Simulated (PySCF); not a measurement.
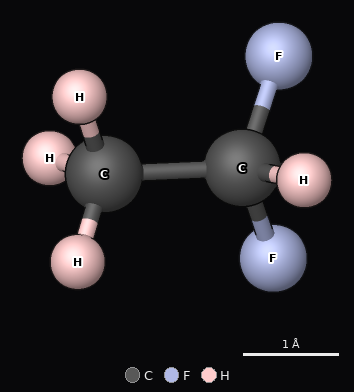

Starting structure of C2H4F2. A ball-and-stick model, seen at a tilt.

The start comes from GFN2-xTB. Its atoms were then displaced at random by about 0.01 Å.

Method: PBE0-D3(BJ)/def2-SVP geometry optimisation, gas phase (PySCF 2.14.0, density-fitted response routines).

```xyz
8

C    -0.7609   -0.1824    0.0101
C     0.6961    0.1300    0.0614
F     1.3792   -0.7605   -0.6915
F     1.0078    1.3576   -0.4652
H    -1.1195   -0.1197   -1.0381
H    -0.9759   -1.1434    0.4031
H    -1.3086    0.5814    0.5915
H     1.1371    0.1179    1.0763
```

Predict the outcome.

The atom that moves furthest after the best rigid fit is F4 (0.038 Å). By element the largest moves are F 0.038 Å, C 0.028 Å, H 0.018 Å. Among the contacts that change: C1–H6 1.060 → 1.099 Å, C2–F4 1.372 → 1.354 Å, C1–H5 1.110 → 1.099 Å, C1–C2 1.491 → 1.500 Å. Among the angles between lasting bonds that change: C1–C2–F4 113.4° → 110.3°, F3–C2–F4 105.1° → 107.5°. After 8 geometry steps the energy has fallen by 1.49 kcal/mol.

Step by step:

| step | E − E(0), kcal/mol |
| --- | --- |
| 0 | 0.00 |
| 1 | -0.51 |
| 2 | -1.17 |
| 3 | -1.30 |
| 4 | -1.37 |
| 5 | -1.44 |
| 6 | -1.48 |
| 7 | -1.49 |
| 8 | -1.49 |

The structure at the end:

```xyz
8

C    -0.7606   -0.1545    0.0056
C     0.7116    0.1307    0.0534
F     1.3871   -0.7775   -0.6898
F     0.9698    1.3542   -0.4660
H    -1.1029   -0.1118   -1.0382
H    -0.9661   -1.1551    0.4101
H    -1.3120    0.5903    0.5954
H     1.1281    0.1045    1.0769
```

Timing: the PBE0-D3(BJ)/def2-SVP geometry optimisation behind this (8 atoms in its input) took 14 s of wall time on one thread of Arm Neoverse V1, with a peak memory of 0.33 GiB. The host was shared with other jobs, which can slow a run.
